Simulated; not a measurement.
# Geometry relaxation, with input and output: Co

System: Co (P6₃/mmc, 2 atoms in the cell).
Method: DFT, LDA, PAW with the program's default frozen-core files, scalar-relativistic, spin-polarised.

The structure was built on a prototype by a generator; it need not be a known phase. It belongs to a series of runs on one base structure; here: cell relaxed at zero pressure. Figures and captions count atoms from 1; the log counts them from 0 in places.

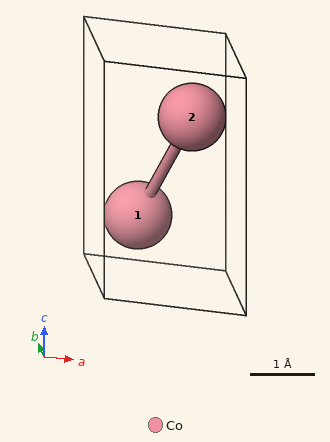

Figure 1. The input geometry (ball-and-stick view of the cell of the calculation, seen at an oblique angle; atoms are numbered from 1 in the order of the input). An atom can appear more than once, as a periodic image.

**Results in brief**

| quantity | value |
| --- | --- |
| outcome | converged |
| space group (tolerance 0.01 Å) | P6₃/mmc (194) |
| electrons treated | 34 |
| free energy | −10125.5653 eV |
| Fermi energy | 20.112 eV |
| net moment of the cell | 2.96 μB |
| integrated absolute moment | 3.15 μB |
| pressure | −0.01 GPa |
| final volume | 20.01 Å³ |
| largest force (length of the vector) at the end | under 0.001 eV/Å |
| final cell | a = 2.428 Å, b = 2.428 Å, c = 3.918 Å, α = 90.00°, β = 90.00°, γ = 120.00° |
| hardware | 2 threads of Arm Neoverse V2, 112 GiB of memory available, shared host |
| wall time | 26 s (CPU time 49 s) |
| peak memory | 0.45 GiB |

**Input**
```yaml
crystal:
  lattice:
    - [2.4254463887, 0.0, 0.0]
    - [-1.2127231943, 2.1004981881, 0.0]
    - [0.0, 0.0, 3.9292231497]
  atoms:
    - { symbol: Co, position: [0.3333333333, 0.6666666667, 0.25], spin: 1.7 }
    - { symbol: Co, position: [0.6666666667, 0.3333333333, 0.75], spin: 1.7 }
magnetization:
  spin_polarized: true
kpoints:
  mp_grid: { grid: [20, 20, 11] }
scf:
  occupations: { method: fermi_dirac, width: 0.1 }
hamiltonian:
  xc: lda
  pseudopotentials: { kind: paw }
output:
  forces: true
  stress: true
relax:
  f_tol: 0.005
  max_steps: 40
  cell: {}
```

Command:
```bash
dft run input.yaml --threads 2 --pin off --max-ram 7168MiB --backend cpu --events-out ev --progress --plain --runs-dir out
```

**What the program printed**
```
Engine: dft, aarch64-unknown-linux-gnu
Pseudopotentials: kind: paw
Pseudopotential: Co, paw, valence charge 17, recommended cutoff 420 eV (normal), Co.paw
Functional definition: SPW92
  exchange = slater_x
  correlation = pw_c
Crystal: 2 atoms, lattice volume = 20.018 Å³
Basis set: ecut = 420 eV, 391 PW (Γ)
Bands: 23, of which v1, the nominal top of the filled ones, is band 17 counted from 1 (16 counted from 0)
Symmetry: 24 space group operations
Space group: P63/mmc (ITA 194), of the structure as read, at distance tolerance 2.7e-5 Å
Magnetic group: BNS 194.263 (UNI 1493), of the structure as read, at distance tolerance 2.7e-5 Å
k-points: 264 of 4400
Non-local potential: Co, projectors of the file, l = 0: 3, l = 1: 2, l = 2: 3, l = 3: 1
PAW form: soft (Blöchl's): semilocal exchange-correlation on the pseudo side does not see the compensation charge
PAW frozen core: Co, regenerated for the run's functional, and the local potential with it (the file was generated under x = pbe(κ = 0.804, μ = 0.2195149727645171), c = pbe(β = 0.06672455060314922))
PAW one-centre angular grid: Co, 590 points (default); XC on 64 Gauss nodes
Initial density: superposition of atomic densities (chi_scale 0.1, normalization cell)
Starting moments: Σ|m| = 3.4 μB on 2 of 2 sites
Initial wavefunctions: pseudopotential atomic-orbital guess
Functional: x = slater, c = lda
SCF iter   1: F=—  HF=-10125.017645 eV  |F-HF|=—  |Δ(HF+E_count)|=         —  Δρ=1.11e-1 (↑7.04e-2 ↓1.11e-1)  dr2=3.62e0  dr2_m=8.78e-2  M=3.078 μB ∫|m|=3.175 μB  β_m=0.30  ethr=3.10e-3  ⟨swp⟩=4.6  Hψ=44433  notcnv=0
Mixer restart at iter 1: flushing history
preconditioner: auto → none  [metal: Δε(μ)=0.002 eV  Ē_g=9.779 eV  σ=0.100 eV  W_gap=0.00  n_scr=2 (ndim 8)  ℏωp=35.2 eV  f_vac=0.000  D(μ)=2.28/eV (n_scr^D=34)  sad-step TF]
SCF iter   2: F=—  HF=-10123.842108 eV  |F-HF|=—  |Δ(HF+E_count)|=    1.18e0  Δρ=4.28e-2 (↑1.11e-2 ↓4.28e-2)  dr2=2.44e-1  dr2_m=1.02e-1  M=3.132 μB ∫|m|=3.254 μB  β_m=0.35  ethr=3.10e-3  ⟨swp⟩=2.8  Hψ=26228  notcnv=0  defer=61
SCF iter   3: F=—  HF=-10124.547145 eV  |F-HF|=—  |Δ(HF+E_count)|=         —  Δρ=2.23e-2 (↑2.23e-2 ↓7.58e-3)  dr2=2.21e-2  dr2_m=3.48e-2  M=3.099 μB ∫|m|=3.243 μB  β_m=0.35  ethr=7.19e-4  ⟨swp⟩=2.2  Hψ=16513  notcnv=0  defer=61
Mixer restart at iter 3: flushing history
SCF iter   4: F=—  HF=-10125.018787 eV  |F-HF|=—  |Δ(HF+E_count)|=   4.72e-1  Δρ=1.20e-2 (↑1.20e-2 ↓4.02e-3)  dr2=9.67e-3  dr2_m=9.40e-3  M=3.059 μB ∫|m|=3.216 μB  β_m=0.54  ethr=6.51e-5  ⟨swp⟩=2.2  Hψ=22672  notcnv=0  defer=61
SCF iter   5: F=—  HF=-10125.480508 eV  |F-HF|=—  |Δ(HF+E_count)|=   4.62e-1  Δρ=7.15e-3 (↑7.15e-3 ↓6.78e-3)  dr2=2.37e-2  dr2_m=5.14e-4  M=3.014 μB ∫|m|=3.191 μB  β_m=0.45  ethr=2.84e-5  ⟨swp⟩=2.0  Hψ=25357  notcnv=0  defer=61
SCF iter   6: F=-10125.502767 eV  HF=-10125.591507 eV  |F-HF|=8.87e-2  |Δ(HF+E_count)|=   1.11e-1  Δρ=1.95e-2 (↑1.95e-2 ↓8.82e-3)  dr2=7.84e-2  dr2_m=5.80e-3  M=2.941 μB ∫|m|=3.127 μB  β_m=0.51  ethr=2.84e-5  ⟨swp⟩=2.2  Hψ=25508  notcnv=0  defer=59  recentre
SCF iter   7: F=-10125.564729 eV  HF=-10125.562893 eV  |F-HF|=1.84e-3  |Δ(HF+E_count)|=   2.86e-2  Δρ=1.41e-3 (↑5.49e-4 ↓1.41e-3)  dr2=3.67e-4  dr2_m=6.76e-5  M=2.978 μB ∫|m|=3.162 μB  β_m=0.75  ethr=2.84e-5  ⟨swp⟩=2.0  Hψ=27326  notcnv=0  defer=87
SCF iter   8: F=-10125.565006 eV  HF=-10125.564775 eV  |F-HF|=2.31e-4  |Δ(HF+E_count)|=   1.88e-3  Δρ=7.50e-4 (↑2.86e-4 ↓7.50e-4)  dr2=1.22e-4  dr2_m=1.53e-5  M=2.972 μB ∫|m|=3.157 μB  β_m=0.88  ethr=1.08e-6  ⟨swp⟩=2.0  Hψ=17301  notcnv=0  defer=87
SCF iter   9: F=-10125.565064 eV  HF=-10125.565064 eV  |F-HF|=2.91e-7  |Δ(HF+E_count)|=   2.89e-4  Δρ=5.61e-5 (↑5.61e-5 ↓3.73e-5)  dr2=8.22e-7  dr2_m=1.78e-8  M=2.969 μB ∫|m|=3.154 μB  β_m=0.88  ethr=3.59e-7  ⟨swp⟩=2.0  Hψ=21231  notcnv=0  defer=87
SCF iter  10: F=-10125.565064 eV  HF=-10125.565064 eV  |F-HF|=2.29e-9  |Δ(HF+E_count)|=   1.39e-7  Δρ=4.57e-6 (↑4.57e-6 ↓1.46e-6)  dr2=1.08e-9  dr2_m=1.34e-9  M=2.969 μB ∫|m|=3.154 μB  β_m=0.94  ethr=2.42e-9  ⟨swp⟩=2.0  Hψ=16920  notcnv=0  defer=87
SCF iter  11: F=-10125.565064 eV  HF=-10125.565064 eV  |F-HF|=5.78e-10  |Δ(HF+E_count)|=   4.46e-9  Δρ=1.14e-6 (↑9.23e-7 ↓1.14e-6)  dr2=6.08e-10  dr2_m=9.30e-12  M=2.969 μB ∫|m|=3.154 μB  ethr=3.16e-12  ⟨swp⟩=1.0  Hψ=35631  notcnv=0
at 1 of the mixer's solves, the last at iteration 5, it left a direction of its history that read negative out of its fit and stepped the other way along it
SCF 1 converged in 11 iterations: F = -10125.565064 eV  dr2 = 6.08e-10
  greatest PAW one-centre occupation: 1.002 electrons in one spin orbital (limit 2), on the Co atom at site 1 (counted from 0), in its partial waves of l = 1
relax step   1: F+E_penalty+E_count = -10125.56506432 eV  Δ(F+E_penalty+E_count) = +0.000e0 eV  max|allowed force component| = 2.082e-17 eV/Å  Δτ_max = 0.0000 Å  P = -0.148 GPa  Ω = 20.018 Å³  (11 SCF iters, dr2 threshold 1.00e-7 eV, accepted)
Crystal: 2 atoms, lattice volume = 20.013 Å³
Initial density: handed on by an earlier stage of this run
Starting moments: Σ|m| = 3.4 μB on 2 of 2 sites; this step starts from the density that it was given
Initial wavefunctions: those handed on with the density
iter 1 solved again at ethr=9.94e-9 eV; its pass at ethr=3.10e-3 eV (dr2=3.38e-6 eV) is discarded
SCF iter   1: F=—  HF=-10125.565223 eV  |F-HF|=—  |Δ(HF+E_count)|=         —  Δρ=1.96e-4 (↑1.96e-4 ↓1.36e-4)  dr2=4.90e-6  dr2_m=3.59e-6  M=2.967 μB ∫|m|=3.153 μB  β_m=0.65  ethr=9.94e-9  ⟨swp⟩=3.4  Hψ=66004  notcnv=0
preconditioner: auto → none  [metal: Δε(μ)=0.007 eV  Ē_g=10.164 eV  σ=0.100 eV  W_gap=0.02  n_scr=2 (ndim 8)  ℏωp=35.2 eV  f_vac=0.000  D(μ)=1.96/eV (n_scr^D=22)]
SCF iter   2: F=—  HF=-10125.565222 eV  |F-HF|=—  |Δ(HF+E_count)|=   1.11e-6  Δρ=1.12e-4 (↑8.37e-5 ↓1.12e-4)  dr2=3.41e-6  dr2_m=1.88e-7  M=2.968 μB ∫|m|=3.153 μB  β_m=0.45  ethr=9.94e-9  ⟨swp⟩=2.1  Hψ=20618  notcnv=0
SCF iter   3: F=—  HF=-10125.565221 eV  |F-HF|=—  |Δ(HF+E_count)|=   2.54e-7  Δρ=7.57e-5 (↑7.57e-5 ↓4.12e-5)  dr2=3.78e-7  dr2_m=5.17e-7  M=2.967 μB ∫|m|=3.153 μB  β_m=0.47  ethr=9.94e-9  ⟨swp⟩=2.7  Hψ=21279  notcnv=0
SCF iter   4: F=—  HF=-10125.565221 eV  |F-HF|=—  |Δ(HF+E_count)|=   1.22e-8  Δρ=2.90e-5 (↑2.90e-5 ↓2.30e-5)  dr2=2.18e-8  dr2_m=1.15e-7  M=2.967 μB ∫|m|=3.152 μB  β_m=0.73  ethr=1.11e-9  ⟨swp⟩=1.9  Hψ=14859  notcnv=0
SCF iter   5: F=-10125.565222 eV  HF=-10125.565222 eV  |F-HF|=1.46e-8  |Δ(HF+E_count)|=   1.56e-7  Δρ=1.06e-5 (↑3.29e-6 ↓1.06e-5)  dr2=2.17e-8  dr2_m=3.48e-9  M=2.967 μB ∫|m|=3.152 μB  ethr=6.41e-11  ⟨swp⟩=2.0  Hψ=35632  notcnv=0
SCF 2 converged in 5 iterations: F = -10125.565222 eV  dr2 = 2.17e-8
relax step   2: F+E_penalty+E_count = -10125.56522163 eV  Δ(F+E_penalty+E_count) = -1.573e-4 eV  max|allowed force component| = 1.850e-17 eV/Å  Δτ_max = 0.0000 Å  P = -0.088 GPa  Ω = 20.013 Å³  energy of the carried Pulay correction = +9.961e-6 eV  (5 SCF iters, dr2 threshold 2.00e-7 eV, accepted)
Crystal: 2 atoms, lattice volume = 20.006 Å³
iter 1 solved again at ethr=2.25e-8 eV; its pass at ethr=3.10e-3 eV (dr2=7.64e-6 eV) is discarded
SCF iter   1: F=—  HF=-10125.565324 eV  |F-HF|=—  |Δ(HF+E_count)|=         —  Δρ=3.05e-4 (↑3.05e-4 ↓2.15e-4)  dr2=1.12e-5  dr2_m=9.04e-6  M=2.965 μB ∫|m|=3.150 μB  β_m=0.65  ethr=2.25e-8  ⟨swp⟩=3.3  Hψ=65992  notcnv=0
preconditioner: auto → none  [metal: Δε(μ)=0.004 eV  Ē_g=10.163 eV  σ=0.100 eV  W_gap=0.01  n_scr=2 (ndim 8)  ℏωp=35.2 eV  f_vac=0.000  D(μ)=1.96/eV (n_scr^D=22)]
SCF iter   2: F=—  HF=-10125.565322 eV  |F-HF|=—  |Δ(HF+E_count)|=   2.51e-6  Δρ=1.74e-4 (↑1.20e-4 ↓1.74e-4)  dr2=7.69e-6  dr2_m=5.02e-7  M=2.965 μB ∫|m|=3.150 μB  β_m=0.46  ethr=2.25e-8  ⟨swp⟩=2.2  Hψ=20710  notcnv=0
SCF iter   3: F=—  HF=-10125.565322 eV  |F-HF|=—  |Δ(HF+E_count)|=   2.19e-7  Δρ=1.23e-4 (↑1.23e-4 ↓6.21e-5)  dr2=9.77e-7  dr2_m=1.30e-6  M=2.964 μB ∫|m|=3.150 μB  β_m=0.47  ethr=2.25e-8  ⟨swp⟩=2.2  Hψ=19735  notcnv=0
SCF iter   4: F=—  HF=-10125.565322 eV  |F-HF|=—  |Δ(HF+E_count)|=   2.13e-8  Δρ=3.28e-5 (↑3.28e-5 ↓3.15e-5)  dr2=8.31e-9  dr2_m=1.81e-7  M=2.964 μB ∫|m|=3.150 μB  β_m=0.73  ethr=2.87e-9  ⟨swp⟩=2.3  Hψ=16846  notcnv=0
SCF iter   5: F=-10125.565322 eV  HF=-10125.565322 eV  |F-HF|=3.17e-8  |Δ(HF+E_count)|=   3.95e-7  Δρ=1.29e-5 (↑6.24e-6 ↓1.29e-5)  dr2=4.34e-8  dr2_m=2.22e-9  M=2.964 μB ∫|m|=3.150 μB  ethr=2.45e-11  ⟨swp⟩=1.5  Hψ=36823  notcnv=0
SCF 3 converged in 5 iterations: F = -10125.565322 eV  dr2 = 4.34e-8
relax step   3: F+E_penalty+E_count = -10125.56532203 eV  Δ(F+E_penalty+E_count) = -1.004e-4 eV  max|allowed force component| = 2.313e-17 eV/Å  Δτ_max = 0.0000 Å  P = -0.001 GPa  Ω = 20.006 Å³  energy of the carried Pulay correction = +2.445e-5 eV  (5 SCF iters, dr2 threshold 2.00e-7 eV, accepted)
Initial wavefunctions: pseudopotential atomic-orbital guess (no wavefunctions were taken with the density)
iter 1 solved again at ethr=1.16e-8 eV; its pass at ethr=3.10e-3 eV (dr2=3.95e-6 eV) is discarded
SCF iter   1: F=—  HF=-10125.565250 eV  |F-HF|=—  |Δ(HF+E_count)|=         —  Δρ=4.76e-4 (↑4.76e-4 ↓3.41e-4)  dr2=2.77e-6  dr2_m=8.47e-7  M=2.964 μB ∫|m|=3.150 μB  β_m=0.65  ethr=1.16e-8  ⟨swp⟩=3.3  Hψ=82454  notcnv=0
preconditioner: auto → none  [metal: Δε(μ)=0.003 eV  Ē_g=10.163 eV  σ=0.100 eV  W_gap=0.01  n_scr=2 (ndim 8)  ℏωp=35.2 eV  f_vac=0.000  D(μ)=1.96/eV (n_scr^D=22)]
SCF iter   2: F=—  HF=-10125.565292 eV  |F-HF|=—  |Δ(HF+E_count)|=   4.28e-5  Δρ=1.67e-4 (↑1.67e-4 ↓1.19e-4)  dr2=3.37e-7  dr2_m=1.07e-7  M=2.964 μB ∫|m|=3.150 μB  β_m=0.65  ethr=8.15e-9  ⟨swp⟩=1.0  Hψ=12144  notcnv=0
SCF iter   3: F=—  HF=-10125.565298 eV  |F-HF|=—  |Δ(HF+E_count)|=   5.96e-6  Δρ=7.07e-6 (↑7.07e-6 ↓5.40e-6)  dr2=1.55e-8  dr2_m=2.02e-10  M=2.964 μB ∫|m|=3.150 μB  β_m=0.50  ethr=9.91e-10  ⟨swp⟩=1.0  Hψ=12144  notcnv=0
SCF iter   4: F=—  HF=-10125.565298 eV  |F-HF|=—  |Δ(HF+E_count)|=   3.52e-9  Δρ=1.65e-6 (↑1.53e-6 ↓1.65e-6)  dr2=1.58e-10  dr2_m=3.19e-10  M=2.964 μB ∫|m|=3.150 μB  β_m=0.73  ethr=4.55e-11  ⟨swp⟩=2.1  Hψ=17455  notcnv=0
SCF iter   5: F=—  HF=-10125.565298 eV  |F-HF|=—  |Δ(HF+E_count)|=  8.71e-10  Δρ=7.21e-7 (↑3.15e-7 ↓7.21e-7)  dr2=3.45e-11  dr2_m=4.55e-11  M=2.964 μB ∫|m|=3.150 μB  β_m=0.86  ethr=1.00e-12  ⟨swp⟩=1.9  Hψ=16837  notcnv=0
SCF iter   6: F=—  HF=-10125.565298 eV  |F-HF|=—  |Δ(HF+E_count)|=  2.18e-10  Δρ=1.86e-7 (↑6.49e-8 ↓1.86e-7)  dr2=3.02e-12  dr2_m=2.31e-12  M=2.964 μB ∫|m|=3.150 μB  β_m=0.93  ethr=1.00e-12  ⟨swp⟩=1.6  Hψ=13987  notcnv=0
SCF iter   7: F=-10125.565298 eV  HF=-10125.565298 eV  |F-HF|=0.00e0  |Δ(HF+E_count)|=  1.46e-11  Δρ=5.14e-8 (↑3.88e-8 ↓5.14e-8)  dr2=6.87e-13  dr2_m=4.44e-14  M=2.964 μB ∫|m|=3.150 μB  ethr=1.00e-12  ⟨swp⟩=4.0  Hψ=50517  notcnv=0
SCF 4 converged in 7 iterations: F = -10125.565298 eV  dr2 = 6.87e-13
relax step   4: F+E_penalty+E_count = -10125.56529837 eV  Δ(F+E_penalty+E_count) = +2.366e-5 eV  max|allowed force component| = 2.776e-17 eV/Å  Δτ_max = 0.0000 Å  P = -0.005 GPa  Ω = 20.006 Å³  stress off target by 1.82e-2 GPa  SCF on the basis re-selected at this cell (its energy is not comparable with the rows above)  (7 SCF iters)
```

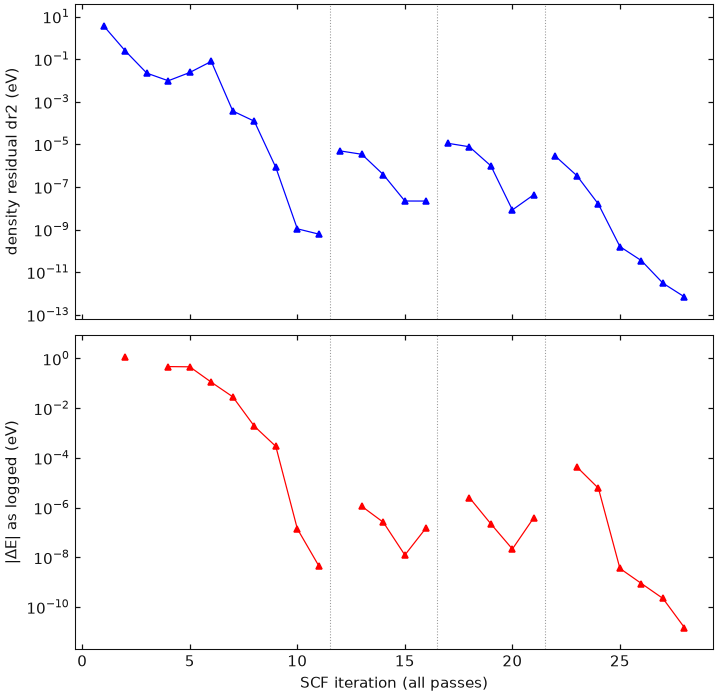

Figure 2. Convergence of the self-consistent field: density residual dr2 and size of the energy change against the SCF iteration. The dotted lines part the SCF passes of the relaxation: geometry steps, rejected trials and re-solves on a re-selected basis. The passes take 11, 5, 5 and 7 iterations.

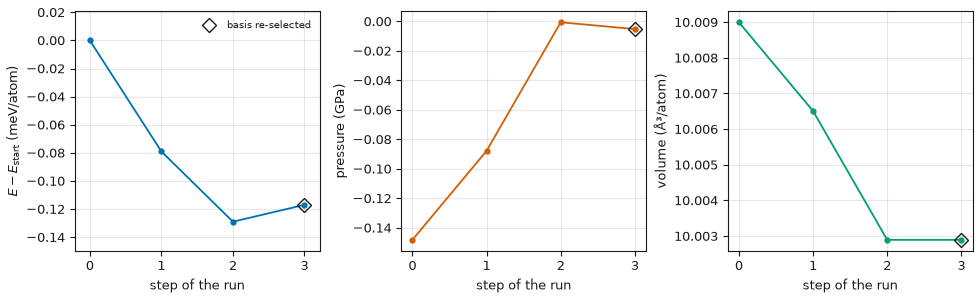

Figure 3. Progress of the relaxation, step by step (the first geometry is step 0 here and step 1 in the log). After 2 geometry steps the energy has fallen by 0.1 meV per atom. All forces vanish by symmetry, so only the cell relaxes. Pressure: −0.15 GPa at the start and −0.01 GPa at the end. The atoms keep their places relative to the cell (all moves are under 0.005 Å). A last SCF at the same geometry on a re-selected plane-wave basis shifts the energy by +0.0 meV per atom.

```
basis re-selected at this cell: Δ(F+E_penalty+E_count) = +2.366e-5 eV, ΔP = -0.005 GPa vs the last step (what re-selecting the basis moved, of the pressure what is left beyond the Pulay correction that the steps carried, after the strain that the cell walked since its last selection, with what the two solves' SCF thresholds leave and, on support functions, any second-order correction that the steps lacked; it is no measure of the basis error at this ecutwfc). This SCF's stress stands 1.82e-2 GPa from its target on what of the cell is left free (relax.cell.stress_tol is 5.00e-2 GPa) and its largest allowed force component is 2.78e-17 eV/Å (relax.f_tol is 5.00e-3 eV/Å): within both
SCF converged after 7 iterations
Magnetization: 2.9642 μB (18.4821 up, 15.5179 down)
Absolute magnetization: 3.1506 μB (∫|ρ↑−ρ↓|, with the PAW one-centre terms)
Spin contamination: 0.0296 ħ² per cell (⟨S²⟩ above its minimum at these occupations)
Per-site moments (μB) at R_I (Å): [(1.5253275617500288, 0.9937213670467279), (1.5253275617500284, 0.9937213670467279)]
Free energy (F): -10125.565298 eV
Harris-Foulkes:  -10125.565298 eV  (|F-HF|=0.00e0)
Internal energy: -10125.496871 eV  (E = F + TS)
E sigma→0 (E₀):  -10125.531085 eV
Entropy (-TS):   -0.068427 eV (-34.214 meV/atom)
Fermi energy:    20.112485 eV
--- Per-component energies (eV) ---
  E_band       = -433.736725
  E_kinetic    = 912.925919
  E_local      = -5440.135314  (includes V_loc(G=0)·N_el)
  E_nonlocal   = 918.451210
  E_hartree    = 2282.745493
  E_xc         = -317.084729
  E_vxc        = -411.669997  (∫ρ·V_xc dr)
  E_paw        = -2905.139256  (= ΣΔE_a)
  E_vpaw       = -978.799524  (= ΣTr[D̂ρ^β])
  E_aug_tail   = 0.000066  (compensation charges beyond the density's cutoff)
  E_ewald      = -5578.096762
  E_core_change = 0.836501  (= ΣΔE_core)
  E_smearing   = -0.068427  (= −TS)
  E_closure    = -0.000000  (closes the sum)
  Σ components = -10125.565298   (vs F -10125.565298, Δ=0.00e0)
--- Forces (eV/Å), atoms counted from 1 ---
  atom   1  Co    -0.00000000     0.00000000     0.00000000
  atom   2  Co     0.00000000    -0.00000000     0.00000000
  max |Σ_I F_I| component: 0.00e0 eV/Å
--- Stress (GPa, compression-positive) ---
        0.001193       0.000000       0.000000
        0.000000       0.001193       0.000000
        0.000000       0.000000      -0.018152
  P = ⅓ Tr σ = -0.0053 GPa (-0.053 kbar)
--- Relaxed structure (3 steps of the walk, 3 accepted, 1 SCFs on fresh bases) ---
  F+E_penalty+E_count = -10125.56529837 eV   max|allowed force component| = 2.776e-17 eV/Å   (the final SCF, on the basis selected at the relaxed cell)
  cell:  # Å, volume = 20.0058 Å³
    - [2.428100534638988, -2.8899104648250617e-11, 0.0]
    - [-1.2140502672944666, 2.1027967459543904, 0.0]
    - [0.0, 0.0, 3.9182447594791614]
  atoms:
    - { symbol: Co, position: [0.33333333333333337, 0.6666666666666666, 0.25] }
    - { symbol: Co, position: [0.6666666666666667, 0.3333333333333333, 0.75] }
```

**Trajectory as extended XYZ (Å, eV, eV/Å), 4 frames, from step=1 to step=4**
```
2
Lattice="2.4254 0.0000 0.0000 -1.2127 2.1005 0.0000 0.0000 0.0000 3.9292" Properties=species:S:1:pos:R:3:forces:R:3 step=1 energy=-10125.56506 pressure_GPa=-0.15
Co    0.0000    1.4003    0.9823    0.0000   0.0000   0.0000
Co    1.2127    0.7002    2.9469    0.0000   0.0000   0.0000
2
Lattice="2.4265 0.0000 0.0000 -1.2132 2.1014 0.0000 0.0000 0.0000 3.9249" Properties=species:S:1:pos:R:3:forces:R:3 step=2 energy=-10125.56522 pressure_GPa=-0.09
Co    0.0000    1.4009    0.9812    0.0000   0.0000   0.0000
Co    1.2132    0.7005    2.9437    0.0000   0.0000   0.0000
2
Lattice="2.4281 0.0000 0.0000 -1.2141 2.1028 0.0000 0.0000 0.0000 3.9182" Properties=species:S:1:pos:R:3:forces:R:3 step=3 energy=-10125.56532 pressure_GPa=-0.00
Co    0.0000    1.4019    0.9796    0.0000   0.0000   0.0000
Co    1.2141    0.7009    2.9387    0.0000   0.0000   0.0000
2
Lattice="2.4281 0.0000 0.0000 -1.2141 2.1028 0.0000 0.0000 0.0000 3.9182" Properties=species:S:1:pos:R:3:forces:R:3 step=4 energy=-10125.56530 pressure_GPa=-0.01
Co    0.0000    1.4019    0.9796    0.0000   0.0000   0.0000
Co    1.2141    0.7009    2.9387    0.0000   0.0000   0.0000
```

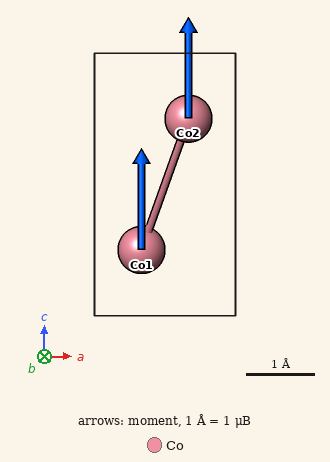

Figure 4. Magnetic moments of the sites as blue arrows (ball-and-stick view of the cell of the calculation, along the b axis; atoms are numbered from 1 in the order of the input); small moments hardly show. The run is collinear, so the axis drawn is arbitrary. Site moments: Co1, Co2 (1.53 μB). They are counted near the atoms and needn't add up to the moment of the cell.
